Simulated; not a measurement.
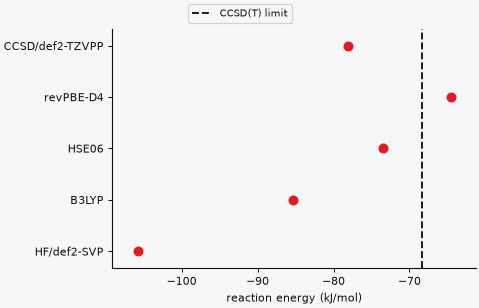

Electronic reaction energy of C₂H₅BBrF (CCB(F)Br) + HF (F) → C₂H₅BF₂ (CCB(F)F) + HBr (Br) (SMILES in brackets) at several levels (functionals in def2-TZVPP unless a basis is named), isolated molecules at PBE0-D4 triple-zeta geometries, minima by their frequencies, no zero-point or thermal terms. The line is frozen-core CCSD(T) at the basis limit (MP2 extrapolated from triple and quadruple zeta, plus CCSD(T) less MP2 in a smaller set). No dispersion term is added to HSE06 and B3LYP. The distance of CCSD/def2-TZVPP and HF/def2-SVP to the limit includes basis error. The limit lies 6.1 kJ/mol from CCSD(T)/def2-TZVPP, so the line itself is uncertain by a part of that.

Which level comes closest to the line (CCSD(T) limit), and which misses most?

Closest revPBE-D4 (−64.6 kJ/mol), against −68.4 kJ/mol; farthest HF/def2-SVP (−105.8 kJ/mol).

What do zero-point energy and temperature add?

Zero-point change −3.0 kJ/mol; at 298.15 K and 1 bar the CCSD(T) limit plus thermal terms gives an enthalpy of reaction of −72.7 and a free energy of −73.2 kJ/mol (harmonic PBE0-D4 modes, ideal gas).

Known limits of this run: no scalar relativity up to krypton; outer-core shells are correlated without core-valence functions, which makes the correlated values less sure; one conformer of each flexible molecule.
